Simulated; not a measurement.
**C: a trial structure relaxed**

Aim: relax a trial structure of C and see where it ends.

Computed with an electronic-structure code (DFT PBE, scalar-relativistic, plane waves, PAW, unless a step's input says otherwise).

## Step 1: The structure to begin with

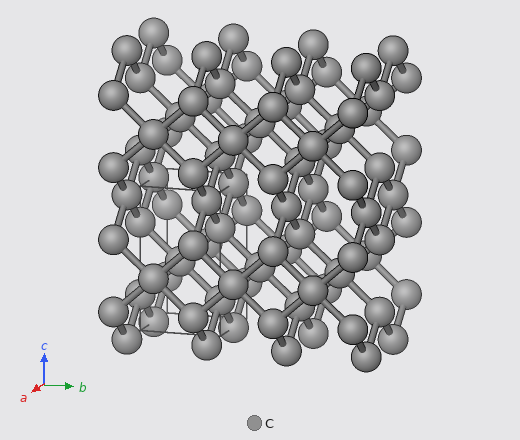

Start, viewed slightly off an axis; carbon grey. 2×3×2 cells are drawn. Atoms on the faces are drawn again on the opposite ones.

Structure file:

```
CELL_PARAMETERS angstrom
2.28314 0.00000 0.00000
0.00000 2.28314 0.00000
0.00000 0.00000 4.01440
ATOMIC_POSITIONS crystal
C 0.50000 0.00000 0.00000
C 0.00000 0.50000 0.50000
C 0.00000 0.00000 0.25000
C 0.00000 0.00000 0.75000
```

The cell is invented: 4-connected net of one element (P4_2/mmc, No. 131). The dimensions are guesses.

## Step 2: The guess as it stands, on a coarse mesh

File input.yaml:

```yaml
crystal:
  lattice:
    - [2.28314366, 0.0, 0.0]
    - [0.0, 2.28314366, 0.0]
    - [0.0, 0.0, 4.01440159]
  atoms:
    - { symbol: C, position: [0.5, 0.0, 0.0] }
    - { symbol: C, position: [0.0, 0.5, 0.5] }
    - { symbol: C, position: [0.0, 0.0, 0.25] }
    - { symbol: C, position: [0.0, 0.0, 0.75] }
basis:
  ecutwfc: 420
kpoints:
  mp_grid: { grid: [8, 8, 4] }
hamiltonian:
  xc: pbe
scf:
  occupations: { method: gaussian, width: 0.1 }
  lower_state_search: "off"
output:
  forces: true
  stress: true
  eigenvalues: true
```

Launch:

```bash
dft run input.yaml --threads 1 --pin off --max-ram 2048MiB --backend cpu --events-out ev --progress --plain --runs-dir out
```

Output, shortened:

```text
[...]
SCF converged after 6 iterations
Free energy (F): -994.582930 eV
[...]
E sigma→0 (E₀):  -994.579920 eV
Entropy (-TS):   -0.006020 eV (-1.505 meV/atom)
Fermi energy:    15.661675 eV
[...]
--- Forces (eV/Å), atoms counted from 1 ---
  atom   1  C      0.00000000     0.00000000     0.00000000
  atom   2  C      0.00000000     0.00000000     0.00000000
  atom   3  C      0.00000000     0.00000000     0.00000000
  atom   4  C      0.00000000     0.00000000     0.00000000
[...]
--- Stress (GPa, compression-positive) ---
       86.532442       0.000000       0.000000
        0.000000      86.532442       0.000000
        0.000000       0.000000      64.065827
  P = ⅓ Tr σ = 79.0436 GPa (790.436 kbar)
--- Band table (eV; the first three rows and the last of 45) ---
  k-point 0: bands = ["-8.1994", "-1.5022", "-0.7595", "9.9558", "9.9558", "12.6382", "17.8917", "17.8917", "18.3426", "18.3426", "21.9657", "22.9142"]
[...]
```

Run time: 0.64 s. Hardware: 1 thread of Intel Xeon 6975P-C (Granite Rapids), shared host; peak memory 0.31 GiB.

Read-out: pressure 79.0 GPa, largest force 0.00 eV/Å, gap on this mesh none (metal). A cheap, loose relaxation comes first.

## Step 3: Spin check on a coarse mesh

File input.yaml:

```yaml
crystal:
  lattice:
    - [2.28314366, 0.0, 0.0]
    - [0.0, 2.28314366, 0.0]
    - [0.0, 0.0, 4.01440159]
  atoms:
    - { symbol: C, position: [0.5, 0.0, 0.0], spin: 1.0 }
    - { symbol: C, position: [0.0, 0.5, 0.5], spin: 1.0 }
    - { symbol: C, position: [0.0, 0.0, 0.25], spin: 1.0 }
    - { symbol: C, position: [0.0, 0.0, 0.75], spin: 1.0 }
basis:
  ecutwfc: 420
kpoints:
  mp_grid: { grid: [8, 8, 4] }
hamiltonian:
  xc: pbe
scf:
  occupations: { method: gaussian, width: 0.1 }
  lower_state_search: "off"
output:
  forces: true
  stress: true
  eigenvalues: true
  populations: true
magnetization:
  spin_polarized: true
```

Launch:

```bash
dft run input.yaml --threads 1 --pin off --max-ram 2048MiB --backend cpu --events-out ev --progress --plain --runs-dir out
```

Output, shortened:

```text
[...]
SCF converged after 16 iterations
Magnetization: 0.0000 μB (8.0000 up, 8.0000 down)
Absolute magnetization: 0.0000 μB (∫|ρ↑−ρ↓|, with the PAW one-centre terms)
Spin contamination: 0.0000 ħ² per cell (⟨S²⟩ above its minimum at these occupations)
Per-site moments (μB) at R_I (Å): [(4.558731451681901e-9, 0.6270000001237102), (4.558731442367213e-9, 0.6270000001237102), (7.83694791958043e-8, 0.6270000001237102), (7.836947920052957e-8, 0.6270000001237102)]
Free energy (F): -994.582930 eV
[...]
E sigma→0 (E₀):  -994.579920 eV
Entropy (-TS):   -0.006021 eV (-1.505 meV/atom)
Fermi energy:    15.661713 eV
[...]
--- Forces (eV/Å), atoms counted from 1 ---
  atom   1  C     -0.00000000    -0.00000000     0.00000000
  atom   2  C      0.00000000     0.00000000     0.00000000
  atom   3  C      0.00000000     0.00000000    -0.00000000
  atom   4  C      0.00000000     0.00000000     0.00000000
[...]
--- Stress (GPa, compression-positive) ---
       86.533550       0.000000       0.000000
        0.000000      86.533550       0.000000
        0.000000       0.000000      64.066137
  P = ⅓ Tr σ = 79.0444 GPa (790.444 kbar)
--- Band table (eV; the first three rows and the last of 90) ---
  k-point 0 ↑: bands = ["-8.1994", "-1.5021", "-0.7595", "9.9559", "9.9559", "12.6382", "17.8917", "17.8917", "18.3426", "18.3426", "21.9657", "22.9142", "26.4828", "27.4087"]
[...]
--- Löwdin populations: 4 sites ---
  site symbol       q [e]    m [muB]
     0      C      4.0842    -0.0000
     1      C      4.0842    -0.0000
     2      C      3.8696     0.0000
     3      C      3.8696     0.0000
  spilling = 0.005781 (of n_electrons = 16.000000)
```

Run time: 2.2 s. Hardware: 1 thread of Intel Xeon 6975P-C (Granite Rapids), shared host; peak memory 0.32 GiB.

Site by site:

```csv
atom,Löwdin electrons
C1,4.08
C2,4.08
C3,3.87
C4,3.87
```

The same cell is solved with trial moments on C. The largest site moment that stays is 0.00 μB and the cell's total 0.00 μB. The workflow keeps spin only above 0.25 μB on a site, so the next run goes without spin.

## Step 4: Coarse relaxation

File input.yaml:

```yaml
crystal:
  lattice:
    - [2.28314366, 0.0, 0.0]
    - [0.0, 2.28314366, 0.0]
    - [0.0, 0.0, 4.01440159]
  atoms:
    - { symbol: C, position: [0.5, 0.0, 0.0] }
    - { symbol: C, position: [0.0, 0.5, 0.5] }
    - { symbol: C, position: [0.0, 0.0, 0.25] }
    - { symbol: C, position: [0.0, 0.0, 0.75] }
basis:
  ecutwfc: 420
kpoints:
  mp_grid: { grid: [8, 8, 4] }
hamiltonian:
  xc: pbe
scf:
  occupations: { method: gaussian, width: 0.1 }
  lower_state_search: "off"
output:
  forces: true
  stress: true
  eigenvalues: true
relax:
  adjacent_minimum: "off"
  f_tol: 0.04
  max_steps: 70
  cell: { stress_tol: 0.4 }
```

Launch:

```bash
dft run input.yaml --threads 1 --pin off --max-ram 2048MiB --backend cpu --events-out ev --progress --plain --runs-dir out
```

Output:

```text
Warning: RAYON_NUM_THREADS=1 ignored (pool sized by the plan → 1); use --threads N
Engine: dft, x86_64-unknown-linux-gnu
Pseudopotentials: kind: paw
Pseudopotential: C, paw, valence charge 4, recommended cutoff 420 eV (normal), C.paw
Functional definition: PBE
  parameter kappa = 0.804
  parameter beta = 0.06672455060314922
  exchange = pbe_x(kappa = kappa, mu = beta*pi^2/3)
  correlation = pbe_c(beta = beta)
Crystal: 4 atoms, lattice volume = 20.926 Å³
Basis set: ecut = 420 eV, 417 PW (Γ), exchange–correlation on 32×32×54 points (8 copies of the dense FFT grid, shifted against one another)
Bands: 12, of which v1, the nominal top of the filled ones, is band 8 counted from 1 (7 counted from 0)
Symmetry: 16 space group operations
Space group: P42/mmc (ITA 131), of the structure as read, at distance tolerance 2.8e-5 Å
k-points: 45 of 256
Non-local potential: C, projectors of the file, l = 0: 2, l = 1: 2, l = 2: 1
PAW form: soft (Blöchl's): semilocal exchange-correlation on the pseudo side does not see the compensation charge
PAW one-centre angular grid: C, 110 points (default); XC on 64 Gauss nodes
Initial density: superposition of atomic densities (neutral atoms: chi_scale 0, normalization atom), corrected by the library's trained network
Initial wavefunctions: pseudopotential atomic-orbital guess
Functional: x = pbe(κ = 0.804, μ = 0.2195149727645171), c = pbe(β = 0.06672455060314922)
SCF iter   1: F=—  HF=-994.584544 eV  |F-HF|=—  |Δ(HF+E_count)|=         —  Δρ=1.03e-2  dr2=1.61e-2  ethr=1.77e-3  ⟨swp⟩=5.5  Hψ=3087  notcnv=0
preconditioner: auto → none  [metal: Δε(μ)=0.100 eV  Ē_g=15.538 eV  σ=0.100 eV  W_gap=0.50  n_scr=2 (ndim 8)  ℏωp=32.5 eV  f_vac=0.000  D(μ)=1.32/eV (n_scr^D=16)  sad-step TF]
SCF iter   2: F=—  HF=-994.583590 eV  |F-HF|=—  |Δ(HF+E_count)|=   9.54e-4  Δρ=6.26e-3  dr2=6.37e-3  ethr=1.01e-4  ⟨swp⟩=1.0  Hψ=900  notcnv=0
SCF iter   3: F=—  HF=-994.582867 eV  |F-HF|=—  |Δ(HF+E_count)|=   7.23e-4  Δρ=6.22e-4  dr2=5.29e-5  ethr=3.98e-5  ⟨swp⟩=2.1  Hψ=894  notcnv=0
SCF iter   4: F=—  HF=-994.582930 eV  |F-HF|=—  |Δ(HF+E_count)|=   6.30e-5  Δρ=1.84e-4  dr2=4.38e-6  ethr=3.30e-7  ⟨swp⟩=2.2  Hψ=894  notcnv=0
SCF iter   5: F=—  HF=-994.582930 eV  |F-HF|=—  |Δ(HF+E_count)|=   1.60e-8  Δρ=3.03e-5  dr2=1.50e-7  ethr=2.74e-8  ⟨swp⟩=2.6  Hψ=929  notcnv=0
SCF iter   6: F=-994.582930 eV  HF=-994.582930 eV  |F-HF|=5.51e-9  |Δ(HF+E_count)|=   6.09e-8  Δρ=7.77e-6  dr2=9.12e-9  ethr=6.25e-10  ⟨swp⟩=5.5  Hψ=2440  notcnv=0
SCF 1 converged in 6 iterations: F = -994.582930 eV  dr2 = 9.12e-9
relax step   1: F+E_penalty+E_count = -994.58293020 eV  Δ(F+E_penalty+E_count) = +0.000e0 eV  max|allowed force component| = 2.082e-17 eV/Å  Δτ_max = 0.0000 Å  P = +79.044 GPa  Ω = 20.926 Å³  (6 SCF iters, dr2 threshold 1.00e-7 eV, accepted)
Crystal: 4 atoms, lattice volume = 23.070 Å³
Basis set: ecut = 420 eV, 433 PW (Γ), exchange–correlation on 32×32×54 points (8 copies of the dense FFT grid, shifted against one another)
Initial density: handed on by an earlier stage of this run
Initial wavefunctions: those handed on with the density
iter 1 solved again at ethr=6.32e-4 eV; its pass at ethr=3.10e-3 eV (dr2=1.01e-1 eV) is discarded
SCF iter   1: F=—  HF=-995.316991 eV  |F-HF|=—  |Δ(HF+E_count)|=         —  Δρ=2.17e-2  dr2=1.01e-1  ethr=6.32e-4  ⟨swp⟩=1.0  Hψ=4414  notcnv=0
preconditioner: auto → none  [insulator: Δε(μ)=0.245 eV  Ē_g=14.550 eV  σ=0.100 eV  W_gap=0.69  n_scr=2 (ndim 8)  ℏωp=30.9 eV  f_vac=0.000  D(μ)=0.46/eV (n_scr^D=2)  ε∞_Penn≈5.5]
SCF iter   2: F=—  HF=-995.286934 eV  |F-HF|=—  |Δ(HF+E_count)|=   3.01e-2  Δρ=8.13e-3  dr2=1.40e-2  ethr=6.28e-4  ⟨swp⟩=3.0  Hψ=1057  notcnv=0
SCF iter   3: F=—  HF=-995.283803 eV  |F-HF|=—  |Δ(HF+E_count)|=   3.13e-3  Δρ=8.54e-4  dr2=7.36e-5  ethr=8.72e-5  ⟨swp⟩=2.6  Hψ=897  notcnv=0
SCF iter   4: F=—  HF=-995.283897 eV  |F-HF|=—  |Δ(HF+E_count)|=   9.41e-5  Δρ=1.76e-4  dr2=4.05e-6  ethr=4.60e-7  ⟨swp⟩=2.5  Hψ=895  notcnv=0
iter 5 did not close the SCF: its close was put off for the readings that it lacked (scf_convergence_deferred on its scf_iter line)
SCF iter   5: F=-995.283900 eV  HF=-995.283900 eV  |F-HF|=4.66e-8  |Δ(HF+E_count)|=   2.88e-6  Δρ=1.94e-5  dr2=2.86e-8  ethr=2.53e-8  ⟨swp⟩=2.3  Hψ=888  notcnv=0
SCF iter   6: F=-995.283900 eV  HF=-995.283900 eV  |F-HF|=3.46e-10  |Δ(HF+E_count)|=   5.66e-8  Δρ=1.91e-6  dr2=2.63e-10  ethr=1.79e-10  ⟨swp⟩=2.0  Hψ=1835  notcnv=0
SCF 2 converged in 6 iterations: F = -995.283900 eV  dr2 = 2.63e-10
relax step   2: F+E_penalty+E_count = -995.28389967 eV  Δ(F+E_penalty+E_count) = -7.010e-1 eV  max|allowed force component| = 5.930e-31 eV/Å  Δτ_max = 0.0000 Å  P = +28.260 GPa  Ω = 23.070 Å³  energy of the carried Pulay correction = -1.199e-2 eV  (6 SCF iters, dr2 threshold 4.00e-7 eV, accepted)
Crystal: 4 atoms, lattice volume = 24.347 Å³
Basis set: ecut = 420 eV, 461 PW (Γ), exchange–correlation on 32×32×54 points (8 copies of the dense FFT grid, shifted against one another)
iter 1 solved again at ethr=1.69e-4 eV; its pass at ethr=3.10e-3 eV (dr2=2.71e-2 eV) is discarded
SCF iter   1: F=—  HF=-995.420736 eV  |F-HF|=—  |Δ(HF+E_count)|=         —  Δρ=1.11e-2  dr2=2.68e-2  ethr=1.69e-4  ⟨swp⟩=1.0  Hψ=4109  notcnv=0
preconditioner: auto → none  [insulator: Δε(μ)=0.252 eV  Ē_g=13.942 eV  σ=0.100 eV  W_gap=0.51  n_scr=2 (ndim 8)  ℏωp=30.1 eV  f_vac=0.000  D(μ)=0.58/eV (n_scr^D=2)  ε∞_Penn≈5.7]
SCF iter   2: F=—  HF=-995.412774 eV  |F-HF|=—  |Δ(HF+E_count)|=   7.96e-3  Δρ=4.23e-3  dr2=3.91e-3  ethr=1.68e-4  ⟨swp⟩=2.0  Hψ=862  notcnv=0
SCF iter   3: F=—  HF=-995.411846 eV  |F-HF|=—  |Δ(HF+E_count)|=   9.28e-4  Δρ=3.82e-4  dr2=1.56e-5  ethr=2.44e-5  ⟨swp⟩=2.6  Hψ=896  notcnv=0
SCF iter   4: F=—  HF=-995.411839 eV  |F-HF|=—  |Δ(HF+E_count)|=   7.03e-6  Δρ=3.13e-5  dr2=1.14e-7  ethr=9.74e-8  ⟨swp⟩=2.3  Hψ=881  notcnv=0
iter 5 did not close the SCF: its close was put off for the readings that it lacked (scf_convergence_deferred on its scf_iter line)
SCF iter   5: F=-995.411839 eV  HF=-995.411839 eV  |F-HF|=3.05e-9  |Δ(HF+E_count)|=   1.57e-7  Δρ=6.31e-6  dr2=6.52e-9  ethr=7.10e-10  ⟨swp⟩=2.1  Hψ=896  notcnv=0
SCF iter   6: F=-995.411839 eV  HF=-995.411839 eV  |F-HF|=5.68e-11  |Δ(HF+E_count)|=  2.57e-10  Δρ=1.33e-6  dr2=2.25e-10  ethr=4.08e-11  ⟨swp⟩=1.8  Hψ=1662  notcnv=0
SCF 3 converged in 6 iterations: F = -995.411839 eV  dr2 = 2.25e-10
relax step   3: F+E_penalty+E_count = -995.41183873 eV  Δ(F+E_penalty+E_count) = -1.279e-1 eV  max|allowed force component| = 2.954e-31 eV/Å  Δτ_max = 0.0000 Å  P = +5.240 GPa  Ω = 24.347 Å³  energy of the carried Pulay correction = -1.856e-2 eV  (6 SCF iters, dr2 threshold 4.00e-7 eV, accepted)
[... 13 lines left out ...]
relax step   4: F+E_penalty+E_count = -995.41605789 eV  Δ(F+E_penalty+E_count) = -4.219e-3 eV  max|allowed force component| = 5.551e-17 eV/Å  Δτ_max = 0.0000 Å  P = +0.439 GPa  Ω = 24.655 Å³  energy of the carried Pulay correction = -2.009e-2 eV  (6 SCF iters, dr2 threshold 4.00e-7 eV, accepted)
[... 13 lines left out ...]
relax step   5: F+E_penalty+E_count = -995.41596167 eV  Δ(F+E_penalty+E_count) = +9.622e-5 eV  max|allowed force component| = 2.220e-16 eV/Å  Δτ_max = 0.0000 Å  P = +0.003 GPa  Ω = 24.684 Å³  energy of the carried Pulay correction = -2.023e-2 eV  (6 SCF iters, dr2 threshold 4.00e-7 eV, accepted)
[... 12 lines left out ...]
relax step   6: F+E_penalty+E_count = -995.46188633 eV  Δ(F+E_penalty+E_count) = -4.592e-2 eV  max|allowed force component| = 2.220e-16 eV/Å  Δτ_max = 0.0000 Å  P = +2.370 GPa  Ω = 24.684 Å³  stress off target by 2.60e0 GPa  SCF on the basis re-selected at this cell (its energy is not comparable with the rows above)  (6 SCF iters)
[... 15 lines left out ...]
relax step   7: F+E_penalty+E_count = -995.46222969 eV  Δ(F+E_penalty+E_count) = -3.434e-4 eV  max|allowed force component| = 8.327e-17 eV/Å  Δτ_max = 0.0000 Å  P = +0.120 GPa  Ω = 24.848 Å³  energy of the carried Pulay correction = -9.661e-4 eV  (6 SCF iters, dr2 threshold 4.00e-7 eV, accepted)
iter 1 solved again at ethr=1.49e-7 eV; its pass at ethr=3.10e-3 eV (dr2=2.38e-5 eV) is discarded
SCF iter   1: F=—  HF=-995.463265 eV  |F-HF|=—  |Δ(HF+E_count)|=         —  Δρ=5.88e-5  dr2=1.23e-7  ethr=1.49e-7  ⟨swp⟩=3.0  Hψ=4260  notcnv=0
preconditioner: auto → none  [insulator: Δε(μ)=0.320 eV  Ē_g=13.714 eV  σ=0.100 eV  W_gap=0.62  n_scr=2 (ndim 8)  ℏωp=29.8 eV  f_vac=0.000  D(μ)=0.70/eV (n_scr^D=2)  ε∞_Penn≈5.7]
SCF iter   2: F=—  HF=-995.463247 eV  |F-HF|=—  |Δ(HF+E_count)|=   1.83e-5  Δρ=2.94e-5  dr2=2.76e-8  ethr=7.69e-10  ⟨swp⟩=2.4  Hψ=895  notcnv=0
iter 3 did not close the SCF: its close was put off for the readings that it lacked (scf_convergence_deferred on its scf_iter line)
SCF iter   3: F=-995.463247 eV  HF=-995.463247 eV  |F-HF|=9.78e-11  |Δ(HF+E_count)|=   7.61e-8  Δρ=2.29e-6  dr2=5.19e-10  ethr=1.73e-10  ⟨swp⟩=2.1  Hψ=912  notcnv=0
iter 4 did not close the SCF: its close was put off for the readings that it lacked (scf_convergence_deferred on its scf_iter line)
SCF iter   4: F=-995.463247 eV  HF=-995.463247 eV  |F-HF|=2.30e-11  |Δ(HF+E_count)|=  2.66e-10  Δρ=4.44e-7  dr2=8.91e-12  ethr=3.24e-12  ⟨swp⟩=2.4  Hψ=910  notcnv=0
iter 5 did not close the SCF: its close was put off for the readings that it lacked (scf_convergence_deferred on its scf_iter line)
SCF iter   5: F=-995.463247 eV  HF=-995.463247 eV  |F-HF|=7.96e-13  |Δ(HF+E_count)|=  2.52e-11  Δρ=7.20e-8  dr2=3.18e-13  ethr=1.00e-12  ⟨swp⟩=1.0  Hψ=540  notcnv=0
iter 6 did not close the SCF: its close was put off for the readings that it lacked (scf_convergence_deferred on its scf_iter line)
SCF iter   6: F=-995.463247 eV  HF=-995.463247 eV  |F-HF|=2.27e-13  |Δ(HF+E_count)|=  6.82e-13  Δρ=6.27e-9  dr2=2.08e-15  ethr=1.00e-12  ⟨swp⟩=1.0  Hψ=540  notcnv=0
SCF iter   7: F=-995.463247 eV  HF=-995.463247 eV  |F-HF|=1.14e-13  |Δ(HF+E_count)|=  3.41e-13  Δρ=1.55e-9  dr2=2.37e-16  ethr=1.00e-12  ⟨swp⟩=1.1  Hψ=1278  notcnv=0
SCF 8 converged in 7 iterations: F = -995.463247 eV  dr2 = 2.37e-16
relax step   8: F+E_penalty+E_count = -995.46324658 eV  Δ(F+E_penalty+E_count) = -1.017e-3 eV  max|allowed force component| = 1.527e-16 eV/Å  Δτ_max = 0.0000 Å  P = +0.137 GPa  Ω = 24.848 Å³  stress off target by 1.96e-1 GPa  SCF on the basis re-selected at this cell (its energy is not comparable with the rows above)  (7 SCF iters)
basis re-selected at this cell: Δ(F+E_penalty+E_count) = -1.017e-3 eV, ΔP = +0.017 GPa vs the last step (what re-selecting the basis moved, of the pressure what is left beyond the Pulay correction that the steps carried, after the strain that the cell walked since its last selection, with what the two solves' SCF thresholds leave and, on support functions, any second-order correction that the steps lacked; it is no measure of the basis error at this ecutwfc). This SCF's stress stands 1.96e-1 GPa from its target on what of the cell is left free (relax.cell.stress_tol is 4.00e-1 GPa) and its largest allowed force component is 1.53e-16 eV/Å (relax.f_tol is 4.00e-2 eV/Å): within both
SCF converged after 7 iterations
Free energy (F): -995.463247 eV
Harris-Foulkes:  -995.463247 eV  (|F-HF|=1.14e-13)
Internal energy: -995.459766 eV  (E = F + TS)
E sigma→0 (E₀):  -995.461506 eV
Entropy (-TS):   -0.003480 eV (-0.870 meV/atom)
Fermi energy:    12.280922 eV
--- Per-component energies (eV) ---
  E_band       = 55.056663
  E_kinetic    = 353.659592
  E_local      = -253.864579  (includes V_loc(G=0)·N_el)
  E_nonlocal   = 107.596127
  E_hartree    = 54.316670
  E_xc         = -191.265421
  E_vxc        = -237.222042  (∫ρ·V_xc dr)
  E_paw        = -394.602073  (= ΣΔE_a)
  E_vpaw       = -23.745804  (= ΣTr[D̂ρ^β])
  E_aug_tail   = 0.000029  (compensation charges beyond the density's cutoff)
  E_ewald      = -671.300111
  E_smearing   = -0.003480  (= −TS)
  E_closure    = 0.000000  (closes the sum)
  Σ components = -995.463247   (vs F -995.463247, Δ=0.00e0)
--- Forces (eV/Å), atoms counted from 1 ---
  atom   1  C      0.00000000     0.00000000     0.00000000
  atom   2  C      0.00000000     0.00000000     0.00000000
  atom   3  C      0.00000000     0.00000000    -0.00000000
  atom   4  C      0.00000000     0.00000000     0.00000000
  max |Σ_I F_I| component: 1.67e-16 eV/Å
--- Stress (GPa, compression-positive) ---
        0.107953       0.000000       0.000000
        0.000000       0.107953       0.000000
        0.000000       0.000000       0.195985
  P = ⅓ Tr σ = 0.1373 GPa (1.373 kbar)
--- Band table (eV; the first three rows and the last of 45) ---
  k-point 0: bands = ["-9.0406", "-2.7773", "-2.0239", "7.1194", "7.1194", "10.3490", "14.3443", "14.3443", "14.7727", "14.7727", "17.2329", "17.7963"]
  k-point 1: bands = ["-8.6174", "-5.2791", "1.1375", "7.4615", "7.4615", "8.6605", "11.8418", "11.8418", "17.4377", "17.7345", "17.7345", "17.9658"]
  k-point 2: bands = ["-7.3545", "-7.3545", "5.0394", "5.0394", "7.9828", "7.9828", "10.5041", "10.5041", "17.8733", "17.8733", "19.8313", "19.8313"]
  k-point 44: bands = ["-1.2089", "-1.2089", "0.6934", "0.6934", "4.0946", "4.0946", "8.7565", "8.7565", "11.8478", "11.8478", "19.7132", "19.7132"]
--- Relaxed structure (6 steps of the walk, 6 accepted, 2 SCFs on fresh bases) ---
  F+E_penalty+E_count = -995.46324658 eV   max|allowed force component| = 1.527e-16 eV/Å   (the final SCF, on the basis selected at the relaxed cell)
  cell:  # Å, volume = 24.8482 Å³
    - [2.444926738531856, -1.2815270326424562e-33, 0.0]
    - [-1.2815270326424562e-33, 2.444926738531856, 0.0]
    - [0.0, 0.0, 4.156845110086333]
  atoms:
    - { symbol: C, position: [0.5, 1.2686096504440365e-35, 0.0] }
    - { symbol: C, position: [-5.3030354706061544e-36, 0.5, 0.5] }
    - { symbol: C, position: [-2.5845862196546507e-36, -6.5901800023066795e-37, 0.25] }
    - { symbol: C, position: [-2.6257748446690676e-36, -6.5901800023066795e-37, 0.75] }
```

Run time: 5.7 s. Hardware: 1 thread of Intel Xeon 6975P-C (Granite Rapids), shared host; peak memory 0.31 GiB.

Relaxation path:

| step | energy from step 1 (eV/cell) | largest force component (eV/Å) | pressure (GPa) | volume (Å³) |
| --- | --- | --- | --- | --- |
| 1 | 0.0000 | 0.0000 | 79.04 | 20.93 |
| 2 | -0.7010 | 0.0000 | 28.26 | 23.07 |
| 3 | -0.8289 | 0.0000 | 5.24 | 24.35 |
| 4 | -0.8331 | 0.0000 | 0.44 | 24.65 |
| 5 | -0.8330 | 0.0000 | 0.00 | 24.68 |
| 6 | -0.8790 | 0.0000 | 2.37 | 24.68 |
| 7 | -0.8793 | 0.0000 | 0.12 | 24.85 |
| 8 | -0.8803 | 0.0000 | 0.14 | 24.85 |

Step 1 is the start. Steps 6, 8 each repeat the geometry before them on a plane-wave basis chosen anew, so the energy can jump there without any move.

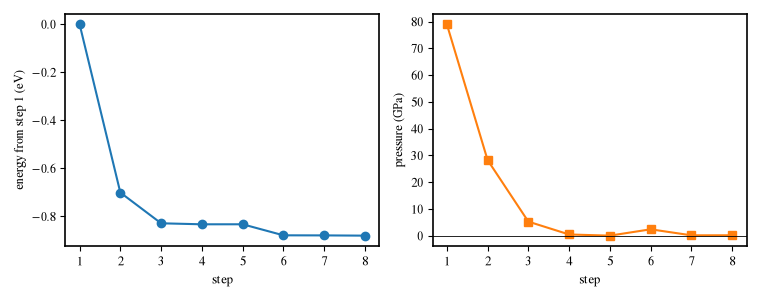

Energy and pressure along the relaxation.

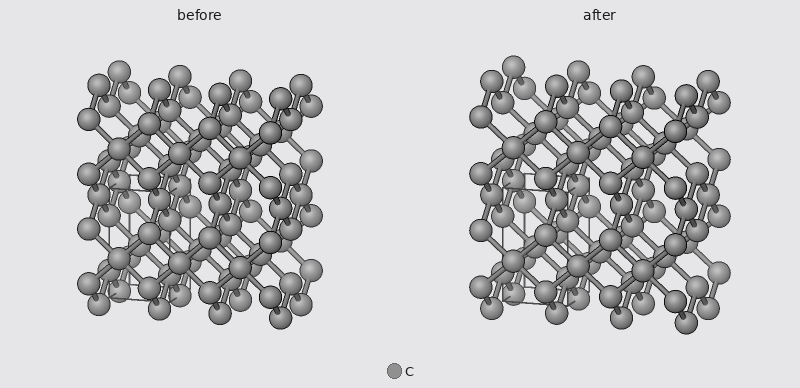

The structure before (left) and after (right) the relaxation, drawn at the same scale.

|  | before | after | change |
| --- | --- | --- | --- |
| a (Å) | 2.283 | 2.445 | +7.1 % |
| b (Å) | 2.283 | 2.445 | +7.1 % |
| c (Å) | 4.014 | 4.157 | +3.5 % |
| volume (Å³/atom) | 5.23 | 6.21 | +18.7 % |
| shortest distance (Å) | 1.520 | 1.604 | +5.6 % |
| space group (0.01 Å) | P4_2/mmc | P4_2/mmc | same |

Forces and stress were held to the start's 16 operations: a distortion of lower symmetry was not tested.

[end of part 1 of 2]
